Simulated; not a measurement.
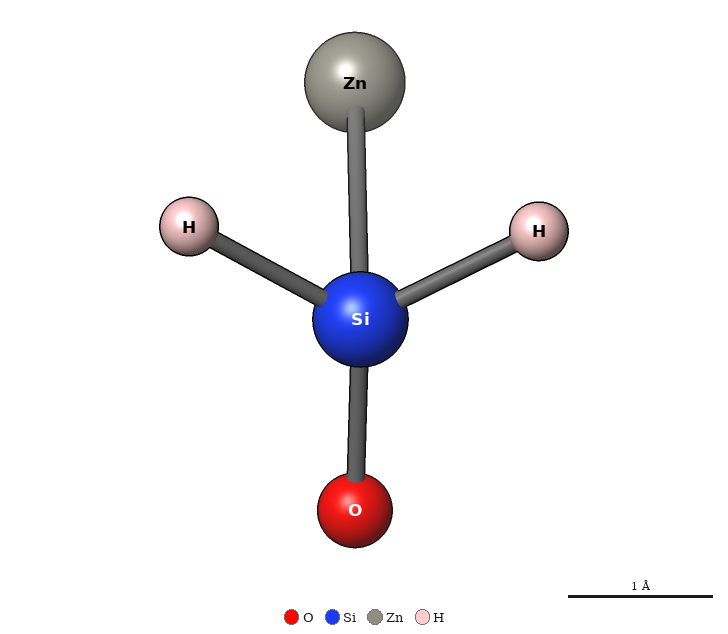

The picture shows the input geometry.

Input file:

```yaml
crystal:
  periodic: [false, false, false]
  atoms:
    - {symbol: O, position_ang: [1.557941, -0.584399, -0.396298]}
    - {symbol: Si, position_ang: [0.270710, 0.234132, -0.327637]}
    - {symbol: Zn, position_ang: [-1.062497, -1.327287, 1.518055]}
    - {symbol: H, position_ang: [-0.831789, 0.133270, -1.325537]}
    - {symbol: H, position_ang: [0.115433, 1.470585, 0.490016]}
basis:
  gaussian: {orbitals: "6-31G*"}
hamiltonian: {xc: {name: revPBE}, dispersion: d3bj}
md: {timestep: 0.5 fs, n_steps: 20, ensemble: nvt_nose_hoover, temperature: 300, initial_velocities: maxwell_boltzmann, seed: 92}
```

Command:

```sh
dft run in.yaml --threads 2 --pin off --events-out ev --progress --plain --max-ram 4352MiB
```

Result (its end):

```
mean field -58360.83394333 eV, -2144.7210890234 hartree, gradient 6.9e-5 eV, S^2 0.000000; 1 other end points of the search recorded, 0 dependent functions left out
the calculation of the forces begins
reference -58360.83399198 eV, -2144.7210908111 hartree; 27, 27 occupied and 47, 47 virtual orbitals, 811 factors
md step    20: t =    10.00 fs  T =   324.4 K  F+E_penalty+E_count = -58361.09561442 eV  E_kin = 0.125784 eV  conserved = -58360.96992048 eV  (28 SCF iters)
Total energy: -58361.09566307 eV, -2144.7307070463 hartree
Atom 0 at     1.547220    -0.640394    -0.355997 Å, force    -0.538062     0.501620     0.065165 eV/Å
Atom 1 at     0.240472     0.251305    -0.322271 Å, force     0.559172     0.009174     0.748799 eV/Å
Atom 2 at    -1.046646    -1.323442     1.507024 Å, force     0.112287     0.181497    -0.189784 eV/Å
Atom 3 at    -0.803194     0.167511    -1.383236 Å, force    -0.260813     0.048752    -0.190669 eV/Å
Atom 4 at     0.071365     1.597256     0.474069 Å, force     0.127416    -0.741044    -0.433511 eV/Å
Dipole moment:    -0.693219    -0.000967     0.345162 e Å
```

Self-consistency was reached.

The calculation behind this (5 atoms in its input) took 12 s of wall time on 2 threads of Intel Xeon Platinum 8581C. The host was shared with other jobs. The program was a development build.
